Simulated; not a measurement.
# PN: a trial structure relaxed, part 2 of 4

Aim: relax a trial structure of PN and see where it ends, then test the end with a random kick.

DFT PBE, scalar-relativistic, plane waves, PAW. The steps go on from the part before.

### 4 Coarse relaxation

The input, input.yaml:

```yaml
crystal:
  lattice:
    - [1.3396219, -4.39152915, 0.0]
    - [1.3396219, 4.39152915, 0.0]
    - [0.0, 0.0, 2.78679091]
  atoms:
    - { symbol: P, position: [0.1949989, 0.8050011, 0.0] }
    - { symbol: P, position: [0.8050011, 0.1949989, 0.0] }
    - { symbol: "N", position: [0.09402612, 0.90597388, 0.5] }
    - { symbol: "N", position: [0.90597388, 0.09402612, 0.5] }
basis:
  ecutwfc: 420
kpoints:
  mp_grid: { grid: [6, 6, 6] }
hamiltonian:
  xc: pbe
scf:
  occupations: { method: gaussian, width: 0.1 }
  lower_state_search: "off"
output:
  forces: true
  stress: true
  eigenvalues: true
relax:
  adjacent_minimum: "off"
  f_tol: 0.04
  max_steps: 70
  cell: { stress_tol: 0.4 }
```

Started as:

```sh
dft run input.yaml --threads 1 --pin off --max-ram 2048MiB --backend cpu --events-out ev --progress --plain --runs-dir out
```

Output:

```text
Warning: RAYON_NUM_THREADS=1 ignored (pool sized by the plan → 1); use --threads N
Engine: dft, x86_64-unknown-linux-gnu
Pseudopotentials: kind: paw
Pseudopotential: P, paw, valence charge 5, recommended cutoff 420 eV (normal), P.paw
Pseudopotential: N, paw, valence charge 5, recommended cutoff 420 eV (normal), N.paw
Functional definition: PBE
  parameter kappa = 0.804
  parameter beta = 0.06672455060314922
  exchange = pbe_x(kappa = kappa, mu = beta*pi^2/3)
  correlation = pbe_c(beta = beta)
Crystal: 4 atoms, lattice volume = 32.789 Å³
Basis set: ecut = 420 eV, 627 PW (Γ), exchange–correlation on 64×64×40 points (8 copies of the dense FFT grid, shifted against one another)
Bands: 14, of which v1, the nominal top of the filled ones, is band 10 counted from 1 (9 counted from 0)
Symmetry: 8 space group operations
Space group: Cmmm (ITA 65), of the structure as read, at distance tolerance 3.2e-5 Å
k-points: 52 of 216
Non-local potential: P, projectors of the file, l = 0: 2, l = 1: 2, l = 2: 2
Non-local potential: N, projectors of the file, l = 0: 2, l = 1: 2, l = 2: 1
PAW form: soft (Blöchl's): semilocal exchange-correlation on the pseudo side does not see the compensation charge
PAW one-centre angular grid: P, 110 points (default); XC on 64 Gauss nodes
PAW one-centre angular grid: N, 110 points (default); XC on 64 Gauss nodes
Initial density: superposition of atomic densities (neutral atoms: chi_scale 0, normalization atom), corrected by the library's trained network
Initial wavefunctions: pseudopotential atomic-orbital guess
Functional: x = pbe(κ = 0.804, μ = 0.2195149727645171), c = pbe(β = 0.06672455060314922)
SCF iter   1: F=—  HF=-2266.565524 eV  |F-HF|=—  |Δ(HF+E_count)|=         —  Δρ=1.46e-2  dr2=4.54e-2  ethr=1.77e-3  ⟨swp⟩=7.4  Hψ=5590  notcnv=0
preconditioner: auto → none  [metal: Δε(μ)=0.111 eV  Ē_g=13.771 eV  σ=0.100 eV  W_gap=0.48  n_scr=8 (ndim 8)  ℏωp=29.0 eV  f_vac=0.000  D(μ)=0.97/eV (n_scr^D=4)  sad-step TF]
SCF iter   2: F=—  HF=-2266.570492 eV  |F-HF|=—  |Δ(HF+E_count)|=   4.97e-3  Δρ=8.45e-3  dr2=2.43e-2  ethr=2.27e-4  ⟨swp⟩=1.2  Hψ=1156  notcnv=0  defer=1
SCF iter   3: F=—  HF=-2266.571034 eV  |F-HF|=—  |Δ(HF+E_count)|=   5.41e-4  Δρ=3.80e-3  dr2=9.59e-3  ethr=1.21e-4  ⟨swp⟩=2.2  Hψ=1292  notcnv=0  defer=1
SCF iter   4: F=—  HF=-2266.568788 eV  |F-HF|=—  |Δ(HF+E_count)|=   2.25e-3  Δρ=6.81e-4  dr2=1.15e-4  ethr=4.79e-5  ⟨swp⟩=2.1  Hψ=1031  notcnv=0  defer=1
SCF iter   5: F=—  HF=-2266.568905 eV  |F-HF|=—  |Δ(HF+E_count)|=   1.18e-4  Δρ=2.22e-4  dr2=2.75e-5  ethr=5.75e-7  ⟨swp⟩=2.3  Hψ=1280  notcnv=0  defer=1
SCF iter   6: F=—  HF=-2266.568894 eV  |F-HF|=—  |Δ(HF+E_count)|=   1.13e-5  Δρ=7.34e-5  dr2=3.03e-6  ethr=1.38e-7  ⟨swp⟩=2.3  Hψ=1016  notcnv=0  defer=1
SCF iter   7: F=-2266.568893 eV  HF=-2266.568893 eV  |F-HF|=3.91e-8  |Δ(HF+E_count)|=   6.30e-7  Δρ=1.25e-5  dr2=5.78e-8  ethr=5.00e-10  ⟨swp⟩=6.4  Hψ=4536  notcnv=0
SCF 1 converged in 7 iterations: F = -2266.568893 eV  dr2 = 5.78e-8
relax step   1: F+E_penalty+E_count = -2266.56889321 eV  Δ(F+E_penalty+E_count) = +0.000e0 eV  max|allowed force component| = 2.392e1 eV/Å  Δτ_max = 0.0000 Å  P = +163.955 GPa  Ω = 32.789 Å³  (7 SCF iters, dr2 threshold 1.00e-7 eV, accepted)
Crystal: 4 atoms, lattice volume = 35.680 Å³
Basis set: ecut = 420 eV, 711 PW (Γ), exchange–correlation on 64×64×40 points (8 copies of the dense FFT grid, shifted against one another)
Initial density: handed on by an earlier stage of this run
Initial wavefunctions: those handed on with the density
SCF iter   1: F=—  HF=-2272.339981 eV  |F-HF|=—  |Δ(HF+E_count)|=         —  Δρ=4.34e-2  dr2=1.13e0  ethr=3.10e-3  ⟨swp⟩=7.7  Hψ=5014  notcnv=0
preconditioner: auto → none  [metal: Δε(μ)=0.050 eV  Ē_g=13.622 eV  σ=0.100 eV  W_gap=0.27  n_scr=8 (ndim 8)  ℏωp=27.8 eV  f_vac=0.008  D(μ)=1.15/eV (n_scr^D=8)]
SCF iter   2: F=—  HF=-2272.070627 eV  |F-HF|=—  |Δ(HF+E_count)|=   2.69e-1  Δρ=1.25e-2  dr2=6.15e-2  ethr=3.10e-3  ⟨swp⟩=3.2  Hψ=1621  notcnv=0  defer=1
SCF iter   3: F=—  HF=-2272.054041 eV  |F-HF|=—  |Δ(HF+E_count)|=   1.66e-2  Δρ=4.94e-3  dr2=4.44e-3  ethr=3.07e-4  ⟨swp⟩=2.3  Hψ=1297  notcnv=0  defer=1
SCF iter   4: F=—  HF=-2272.052983 eV  |F-HF|=—  |Δ(HF+E_count)|=   1.06e-3  Δρ=1.45e-3  dr2=3.39e-4  ethr=2.22e-5  ⟨swp⟩=2.3  Hψ=1195  notcnv=0  defer=1
SCF iter   5: F=—  HF=-2272.052911 eV  |F-HF|=—  |Δ(HF+E_count)|=   7.15e-5  Δρ=2.00e-4  dr2=7.41e-6  ethr=1.69e-6  ⟨swp⟩=2.1  Hψ=1222  notcnv=0  defer=1
SCF iter   6: F=-2272.052913 eV  HF=-2272.052913 eV  |F-HF|=7.85e-8  |Δ(HF+E_count)|=   1.47e-6  Δρ=2.34e-5  dr2=1.21e-7  ethr=2.00e-9  ⟨swp⟩=8.8  Hψ=4396  notcnv=0
SCF 2 converged in 6 iterations: F = -2272.052913 eV  dr2 = 1.21e-7
relax step   2: F+E_penalty+E_count = -2272.05291280 eV  Δ(F+E_penalty+E_count) = -5.484e0 eV  max|allowed force component| = 9.501e0 eV/Å  Δτ_max = 0.0747 Å  P = +86.589 GPa  Ω = 35.680 Å³  energy of the carried Pulay correction = -1.018e-2 eV  (6 SCF iters, dr2 threshold 4.00e-7 eV, accepted)
Crystal: 4 atoms, lattice volume = 38.488 Å³
Basis set: ecut = 420 eV, 775 PW (Γ), exchange–correlation on 64×64×40 points (8 copies of the dense FFT grid, shifted against one another)
SCF iter   1: F=—  HF=-2274.594453 eV  |F-HF|=—  |Δ(HF+E_count)|=         —  Δρ=3.55e-2  dr2=8.08e-1  ethr=3.10e-3  ⟨swp⟩=7.3  Hψ=4964  notcnv=0
preconditioner: auto → LDOS  [metal: Δε(μ)=0.039 eV  Ē_g=13.221 eV  σ=0.100 eV  W_gap=0.21  n_scr=8 (ndim 8)  ℏωp=26.8 eV  f_vac=0.010  D(μ)=1.14/eV (n_scr^D=8)  β→1.0]
SCF iter   2: F=—  HF=-2274.410778 eV  |F-HF|=—  |Δ(HF+E_count)|=   1.84e-1  Δρ=1.28e-2  dr2=8.36e-2  ethr=3.10e-3  ⟨swp⟩=3.2  Hψ=1662  notcnv=0
preconditioner: auto → none  [metal: Δε(μ)=0.028 eV  Ē_g=13.144 eV  σ=0.100 eV  W_gap=0.16  n_scr=8 (ndim 8)  ℏωp=26.8 eV  f_vac=0.006  D(μ)=1.22/eV (n_scr^D=8)  β→0.5]
SCF iter   3: F=—  HF=-2274.394225 eV  |F-HF|=—  |Δ(HF+E_count)|=   1.66e-2  Δρ=6.06e-3  dr2=1.58e-2  ethr=4.18e-4  ⟨swp⟩=2.3  Hψ=1435  notcnv=0  defer=1
SCF iter   4: F=—  HF=-2274.391751 eV  |F-HF|=—  |Δ(HF+E_count)|=   2.47e-3  Δρ=2.16e-3  dr2=7.33e-4  ethr=7.89e-5  ⟨swp⟩=2.2  Hψ=1094  notcnv=0  defer=1
SCF iter   5: F=—  HF=-2274.392002 eV  |F-HF|=—  |Δ(HF+E_count)|=   2.50e-4  Δρ=3.95e-4  dr2=5.49e-5  ethr=3.67e-6  ⟨swp⟩=2.4  Hψ=1179  notcnv=0  defer=1
SCF iter   6: F=—  HF=-2274.391865 eV  |F-HF|=—  |Δ(HF+E_count)|=   1.37e-4  Δρ=7.04e-5  dr2=1.62e-6  ethr=2.75e-7  ⟨swp⟩=2.6  Hψ=1128  notcnv=0  defer=1
SCF iter   7: F=-2274.391865 eV  HF=-2274.391865 eV  |F-HF|=1.17e-9  |Δ(HF+E_count)|=   6.16e-7  Δρ=9.37e-6  dr2=2.65e-8  ethr=2.00e-9  ⟨swp⟩=8.3  Hψ=4046  notcnv=0
SCF 3 converged in 7 iterations: F = -2274.391865 eV  dr2 = 2.65e-8
relax step   3: F+E_penalty+E_count = -2274.39186534 eV  Δ(F+E_penalty+E_count) = -2.339e0 eV  max|allowed force component| = 3.811e0 eV/Å  Δτ_max = 0.0420 Å  P = +50.993 GPa  Ω = 38.488 Å³  energy of the carried Pulay correction = -1.929e-2 eV  (7 SCF iters, dr2 threshold 4.00e-7 eV, accepted)
[... from here on, the SCF cycles and remarks between the steps are left out ...]
relax step   4: F+E_penalty+E_count = -2276.01538453 eV  Δ(F+E_penalty+E_count) = -1.624e0 eV  max|allowed force component| = 3.025e0 eV/Å  Δτ_max = 0.0559 Å  P = +32.677 GPa  Ω = 41.129 Å³  energy of the carried Pulay correction = -2.723e-2 eV  (6 SCF iters, dr2 threshold 4.00e-7 eV, accepted)
relax step   5: F+E_penalty+E_count = -2277.09747593 eV  Δ(F+E_penalty+E_count) = -1.082e0 eV  max|allowed force component| = 8.975e-1 eV/Å  Δτ_max = 0.0864 Å  P = +25.793 GPa  Ω = 43.690 Å³  energy of the carried Pulay correction = -3.442e-2 eV  (6 SCF iters, dr2 threshold 4.00e-7 eV, accepted)
relax step   6: F+E_penalty+E_count = -2277.55674554 eV  Δ(F+E_penalty+E_count) = -4.593e-1 eV  max|allowed force component| = 6.480e-1 eV/Å  Δτ_max = 0.0571 Å  P = +7.391 GPa  Ω = 47.916 Å³  energy of the carried Pulay correction = -4.530e-2 eV  (6 SCF iters, dr2 threshold 4.00e-7 eV, accepted)
relax step   7: F+E_penalty+E_count = -2277.66230778 eV  Δ(F+E_penalty+E_count) = -1.056e-1 eV  max|allowed force component| = 5.537e-1 eV/Å  Δτ_max = 0.0288 Å  P = +3.259 GPa  Ω = 49.774 Å³  energy of the carried Pulay correction = -4.974e-2 eV  (5 SCF iters, dr2 threshold 4.00e-7 eV, accepted)
relax step   8: F+E_penalty+E_count = -2277.73523265 eV  Δ(F+E_penalty+E_count) = -7.292e-2 eV  max|allowed force component| = 3.219e-1 eV/Å  Δτ_max = 0.0229 Å  P = +3.580 GPa  Ω = 49.931 Å³  energy of the carried Pulay correction = -5.011e-2 eV  (5 SCF iters, dr2 threshold 4.00e-7 eV, accepted)
relax step   9: F+E_penalty+E_count = -2277.74601757 eV  Δ(F+E_penalty+E_count) = -1.078e-2 eV  max|allowed force component| = 1.889e-1 eV/Å  Δτ_max = 0.0075 Å  P = +1.082 GPa  Ω = 50.353 Å³  energy of the carried Pulay correction = -5.109e-2 eV  (5 SCF iters, dr2 threshold 4.00e-7 eV, accepted)
relax step  10: F+E_penalty+E_count = -2277.74889961 eV  Δ(F+E_penalty+E_count) = -2.882e-3 eV  max|allowed force component| = 1.515e-2 eV/Å  Δτ_max = 0.0087 Å  P = +0.095 GPa  Ω = 50.441 Å³  energy of the carried Pulay correction = -5.129e-2 eV  (5 SCF iters, dr2 threshold 4.00e-7 eV, accepted)
relax step  11: F+E_penalty+E_count = -2278.47289555 eV  Δ(F+E_penalty+E_count) = -7.240e-1 eV  max|allowed force component| = 1.259e-1 eV/Å  Δτ_max = 0.0000 Å  P = +11.597 GPa  Ω = 50.441 Å³  stress off target by 1.66e1 GPa  SCF on the basis re-selected at this cell (its energy is not comparable with the rows above)  (7 SCF iters)
relax step  12: F+E_penalty+E_count = -2278.72442504 eV  Δ(F+E_penalty+E_count) = -2.515e-1 eV  max|allowed force component| = 3.365e-1 eV/Å  Δτ_max = 0.0219 Å  P = +5.830 GPa  Ω = 53.888 Å³  energy of the carried Pulay correction = -1.080e-2 eV  (6 SCF iters, dr2 threshold 4.00e-7 eV, accepted)
relax step  13: F+E_penalty+E_count = -2278.84982595 eV  Δ(F+E_penalty+E_count) = -1.254e-1 eV  max|allowed force component| = 9.353e-2 eV/Å  Δτ_max = 0.0434 Å  P = +1.394 GPa  Ω = 58.105 Å³  energy of the carried Pulay correction = -3.086e-2 eV  (6 SCF iters, dr2 threshold 4.00e-7 eV, accepted)
relax step  14: F+E_penalty+E_count = -2278.86904688 eV  Δ(F+E_penalty+E_count) = -1.922e-2 eV  max|allowed force component| = 5.245e-2 eV/Å  Δτ_max = 0.0270 Å  P = +0.407 GPa  Ω = 59.946 Å³  energy of the carried Pulay correction = -3.957e-2 eV  (5 SCF iters, dr2 threshold 4.00e-7 eV, accepted)
relax step  15: F+E_penalty+E_count = -2278.86310516 eV  Δ(F+E_penalty+E_count) = +5.942e-3 eV  max|allowed force component| = 1.182e-1 eV/Å  Δτ_max = 0.0189 Å  P = +1.373 GPa  Ω = 61.063 Å³  energy of the carried Pulay correction = -4.486e-2 eV  (5 SCF iters, dr2 threshold 4.00e-7 eV, rejected (line search))
relax step  16: F+E_penalty+E_count = -2278.86936246 eV  Δ(F+E_penalty+E_count) = -3.156e-4 eV  max|allowed force component| = 2.133e-2 eV/Å  Δτ_max = 0.0092 Å  P = +0.055 GPa  Ω = 60.737 Å³  energy of the carried Pulay correction = -4.321e-2 eV  (6 SCF iters, accepted)
relax step  17: F+E_penalty+E_count = -2278.94807439 eV  Δ(F+E_penalty+E_count) = -7.871e-2 eV  max|allowed force component| = 3.435e-2 eV/Å  Δτ_max = 0.0000 Å  P = +1.203 GPa  Ω = 60.737 Å³  stress off target by 2.08e0 GPa  SCF on the basis re-selected at this cell (its energy is not comparable with the rows above)  (6 SCF iters)
relax step  18: F+E_penalty+E_count = -2278.96060834 eV  Δ(F+E_penalty+E_count) = -1.253e-2 eV  max|allowed force component| = 4.879e-2 eV/Å  Δτ_max = 0.0173 Å  P = +0.715 GPa  Ω = 62.159 Å³  energy of the carried Pulay correction = -3.102e-3 eV  (5 SCF iters, dr2 threshold 4.00e-7 eV, accepted)
relax step  19: F+E_penalty+E_count = -2278.96800482 eV  Δ(F+E_penalty+E_count) = -7.396e-3 eV  max|allowed force component| = 5.917e-3 eV/Å  Δτ_max = 0.0285 Å  P = +0.464 GPa  Ω = 63.994 Å³  energy of the carried Pulay correction = -7.856e-3 eV  (5 SCF iters, dr2 threshold 4.00e-7 eV, accepted)
relax step  20: F+E_penalty+E_count = -2278.96677898 eV  Δ(F+E_penalty+E_count) = +1.226e-3 eV  max|allowed force component| = 4.241e-2 eV/Å  Δτ_max = 0.0223 Å  P = +0.175 GPa  Ω = 65.643 Å³  energy of the carried Pulay correction = -1.309e-2 eV  (5 SCF iters, dr2 threshold 4.00e-7 eV, accepted)
relax step  21: F+E_penalty+E_count = -2278.96537053 eV  Δ(F+E_penalty+E_count) = +1.408e-3 eV  max|allowed force component| = 8.077e-3 eV/Å  Δτ_max = 0.0053 Å  P = -0.002 GPa  Ω = 66.121 Å³  energy of the carried Pulay correction = -1.480e-2 eV  (5 SCF iters, dr2 threshold 1.12e-7 eV, accepted)
relax step  22: F+E_penalty+E_count = -2278.98591225 eV  Δ(F+E_penalty+E_count) = -2.054e-2 eV  max|allowed force component| = 1.132e-2 eV/Å  Δτ_max = 0.0000 Å  P = +0.135 GPa  Ω = 66.121 Å³  stress off target by 4.65e-1 GPa  SCF on the basis re-selected at this cell (its energy is not comparable with the rows above)  (5 SCF iters)
relax step  23: F+E_penalty+E_count = -2278.98623945 eV  Δ(F+E_penalty+E_count) = -3.272e-4 eV  max|allowed force component| = 1.191e-2 eV/Å  Δτ_max = 0.0162 Å  P = +0.139 GPa  Ω = 67.300 Å³  energy of the carried Pulay correction = -2.265e-3 eV  (5 SCF iters, dr2 threshold 4.00e-7 eV, accepted)
relax step  24: F+E_penalty+E_count = -2278.98480677 eV  Δ(F+E_penalty+E_count) = +1.433e-3 eV  max|allowed force component| = 1.194e-2 eV/Å  Δτ_max = 0.0162 Å  P = +0.019 GPa  Ω = 68.425 Å³  energy of the carried Pulay correction = -4.674e-3 eV  (7 SCF iters, accepted)
iter 1 solved again at ethr=6.22e-7 eV; its pass at ethr=3.10e-3 eV (dr2=1.24e-4 eV) is discarded
SCF iter   1: F=—  HF=-2278.990402 eV  |F-HF|=—  |Δ(HF+E_count)|=         —  Δρ=2.22e-4  dr2=4.64e-6  ethr=6.22e-7  ⟨swp⟩=4.3  Hψ=7862  notcnv=0
preconditioner: auto → LDOS  [metal: Δε(μ)=0.066 eV  Ē_g=12.177 eV  σ=0.100 eV  W_gap=0.36  n_scr=12 (ndim 8)  ℏωp=20.1 eV  f_vac=0.221  D(μ)=0.91/eV (n_scr^D=2)  β→1.0]
SCF iter   2: F=—  HF=-2278.990388 eV  |F-HF|=—  |Δ(HF+E_count)|=   1.42e-5  Δρ=6.01e-5  dr2=1.95e-6  ethr=2.32e-8  ⟨swp⟩=2.4  Hψ=1308  notcnv=0
SCF iter   3: F=—  HF=-2278.990388 eV  |F-HF|=—  |Δ(HF+E_count)|=   3.96e-7  Δρ=1.54e-5  dr2=1.07e-7  ethr=9.75e-9  ⟨swp⟩=2.4  Hψ=1312  notcnv=0
SCF iter   4: F=-2278.990388 eV  HF=-2278.990388 eV  |F-HF|=6.46e-10  |Δ(HF+E_count)|=   6.92e-9  Δρ=1.71e-6  dr2=7.46e-10  ethr=1.28e-11  ⟨swp⟩=6.8  Hψ=4829  notcnv=0
SCF 25 converged in 4 iterations: F = -2278.990388 eV  dr2 = 7.46e-10
relax step  25: F+E_penalty+E_count = -2278.99038785 eV  Δ(F+E_penalty+E_count) = -5.581e-3 eV  max|allowed force component| = 1.188e-2 eV/Å  Δτ_max = 0.0000 Å  P = +0.052 GPa  Ω = 68.425 Å³  stress off target by 1.37e-1 GPa  SCF on the basis re-selected at this cell (its energy is not comparable with the rows above)  (4 SCF iters)
basis re-selected at this cell: Δ(F+E_penalty+E_count) = -5.581e-3 eV, ΔP = +0.034 GPa vs the last step (what re-selecting the basis moved, of the pressure what is left beyond the Pulay correction that the steps carried, after the strain that the cell walked since its last selection, with what the two solves' SCF thresholds leave and, on support functions, any second-order correction that the steps lacked; it is no measure of the basis error at this ecutwfc). This SCF's stress stands 1.37e-1 GPa from its target on what of the cell is left free (relax.cell.stress_tol is 4.00e-1 GPa) and its largest allowed force component is 1.19e-2 eV/Å (relax.f_tol is 4.00e-2 eV/Å): within both
SCF converged after 4 iterations
Free energy (F): -2278.990388 eV
Harris-Foulkes:  -2278.990388 eV  (|F-HF|=6.46e-10)
Internal energy: -2278.985853 eV  (E = F + TS)
E sigma→0 (E₀):  -2278.988121 eV
Entropy (-TS):   -0.004535 eV (-1.134 meV/atom)
Fermi energy:    4.423654 eV
--- Per-component energies (eV) ---
  E_band       = -82.375908
  E_kinetic    = 413.405552
  E_local      = -1155.442029  (includes V_loc(G=0)·N_el)
  E_nonlocal   = 156.102499
  E_hartree    = 416.964611
  E_xc         = -245.366227
  E_vxc        = -277.059852  (∫ρ·V_xc dr)
  E_paw        = -1393.108471  (= ΣΔE_a)
  E_vpaw       = -53.311150  (= ΣTr[D̂ρ^β])
  E_aug_tail   = 0.000202  (compensation charges beyond the density's cutoff)
  E_ewald      = -471.541991
  E_smearing   = -0.004535  (= −TS)
  E_closure    = 0.000000  (closes the sum)
  Σ components = -2278.990388   (vs F -2278.990388, Δ=0.00e0)
--- Forces (eV/Å), atoms counted from 1 ---
  atom   1  P     -0.00000000     0.01182394     0.00000000
  atom   2  P      0.00000000    -0.01182394    -0.00000000
  atom   3  N      0.00000000    -0.01188215    -0.00000000
  atom   4  N     -0.00000000     0.01188215     0.00000000
  max |Σ_I F_I| component: 3.47e-18 eV/Å
--- Stress (GPa, compression-positive) ---
       -0.032294      -0.000000      -0.000000
       -0.000000       0.136853       0.000000
       -0.000000       0.000000       0.052651
  P = ⅓ Tr σ = 0.0524 GPa (0.524 kbar)
--- Band table (eV; the first three rows and the last of 52) ---
  k-point 0: bands = ["-15.5521", "-14.3375", "-6.3871", "-2.6418", "-2.0269", "-1.6548", "-0.6661", "0.0577", "1.3853", "3.9631", "4.7527", "6.9735", "8.1367", "9.7790"]
  k-point 1: bands = ["-15.1199", "-13.9631", "-6.5229", "-3.4506", "-3.4008", "-2.2043", "-0.3324", "0.4413", "1.6691", "4.4000", "4.4898", "7.7358", "8.2828", "9.8502"]
  k-point 2: bands = ["-13.9028", "-12.9709", "-8.3365", "-6.1929", "-3.5645", "-0.9404", "0.4891", "0.6407", "1.4470", "3.2513", "5.1048", "6.5121", "8.5238", "8.9229"]
  k-point 51: bands = ["-12.7216", "-12.2059", "-10.0502", "-7.6592", "-2.4272", "-0.7974", "0.5994", "0.8452", "1.5461", "2.2205", "5.2413", "6.7634", "7.1661", "8.9711"]
--- Relaxed structure (21 steps of the walk, 20 accepted, 4 SCFs on fresh bases) ---
  F+E_penalty+E_count = -2278.99038785 eV   max|allowed force component| = 1.188e-2 eV/Å   (the final SCF, on the basis selected at the relaxed cell)
  cell:  # Å, volume = 68.4247 Å³
    - [1.8129182462920757, -6.908476313484466, 0.0]
    - [1.8129182462920757, 6.908476313484466, 0.0]
    - [0.0, 0.0, 2.731635035254959]
  atoms:
    - { symbol: P, position: [0.1995932268142745, 0.8004067731857255, 0.0] }
    - { symbol: P, position: [0.8004067731857255, 0.1995932268142745, 0.0] }
    - { symbol: N, position: [0.13691150011164027, 0.8630884998883597, 0.5000000000000001] }
    - { symbol: N, position: [0.8630884998883597, 0.13691150011164027, 0.5000000000000001] }
```

Run time: 36 s. Hardware: 1 thread of Intel Xeon 6975P-C (Granite Rapids), shared host; peak memory 0.45 GiB.

Relaxation path:

| step | E - E(step 1) (eV/cell) | largest force component (eV/Å) | pressure (GPa) | volume (Å³) |
| --- | --- | --- | --- | --- |
| 1 | 0.0000 | 23.9240 | 163.95 | 32.79 |
| 2 | -5.4840 | 9.5010 | 86.59 | 35.68 |
| 3 | -7.8230 | 3.8109 | 50.99 | 38.49 |
| 4 | -9.4465 | 3.0253 | 32.68 | 41.13 |
| 5 | -10.5286 | 0.8975 | 25.79 | 43.69 |
| 6 | -10.9879 | 0.6480 | 7.39 | 47.92 |
| 7 | -11.0934 | 0.5537 | 3.26 | 49.77 |
| 8 | -11.1663 | 0.3219 | 3.58 | 49.93 |
| 9 | -11.1771 | 0.1889 | 1.08 | 50.35 |
| 10 | -11.1800 | 0.0152 | 0.09 | 50.44 |
| 11 | -11.9040 | 0.1259 | 11.60 | 50.44 |
| 12 | -12.1555 | 0.3365 | 5.83 | 53.89 |
| 13 | -12.2809 | 0.0935 | 1.39 | 58.11 |
| 14 | -12.3002 | 0.0525 | 0.41 | 59.95 |
| 15 | -12.2942 | 0.1182 | 1.37 | 61.06 |
| 16 | -12.3005 | 0.0213 | 0.05 | 60.74 |
| 17 | -12.3792 | 0.0344 | 1.20 | 60.74 |
| 18 | -12.3917 | 0.0488 | 0.72 | 62.16 |
| 19 | -12.3991 | 0.0059 | 0.46 | 63.99 |
| 20 | -12.3979 | 0.0424 | 0.18 | 65.64 |
| 21 | -12.3965 | 0.0081 | 0.00 | 66.12 |
| 22 | -12.4170 | 0.0113 | 0.14 | 66.12 |
| 23 | -12.4173 | 0.0119 | 0.14 | 67.30 |
| 24 | -12.4159 | 0.0119 | 0.02 | 68.42 |
| 25 | -12.4215 | 0.0119 | 0.05 | 68.42 |

Step 1 is the start. Steps 11, 17, 22, 25 each repeat the geometry before them on a plane-wave basis chosen anew, so the energy can jump there without any move. Step 15 was tried and not accepted. The walk judges its steps with a correction for the finite basis (Pulay term) that this column leaves out, so accepted steps can climb here and lower ones be refused.

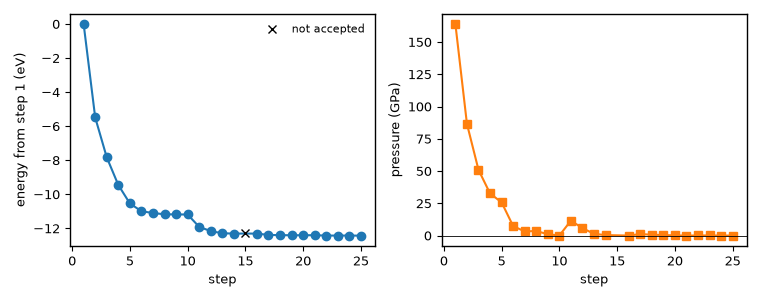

Energy and pressure along the relaxation.

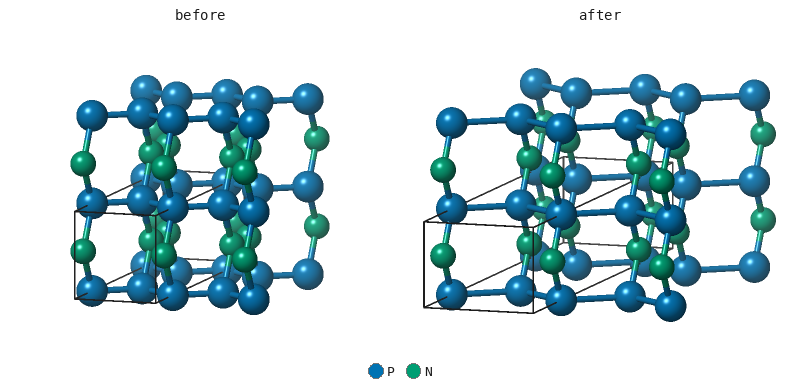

The structure before (left) and after (right) the relaxation, drawn at the same scale.

Lengths and angles in the start's conventional setting:

|  | before | after | change |
| --- | --- | --- | --- |
| a (Å) | 2.679 | 3.626 | +35.3 % |
| b (Å) | 8.783 | 13.817 | +57.3 % |
| c (Å) | 2.787 | 2.732 | -2.0 % |
| volume (Å³/atom) | 8.20 | 17.11 | +108.7 % |
| shortest distance (Å) | 1.652 | 1.617 | -2.1 % |
| space group (0.01 Å) | Cmmm | Cmmm | same |

The end holds layers, chains or molecules that no bond joins, and this functional has no dispersion term, so the space between them comes out too large.

The run keeps the 8 symmetry operations of the start, so it could not have lowered the symmetry.

(Continued in part 3 of 4.)
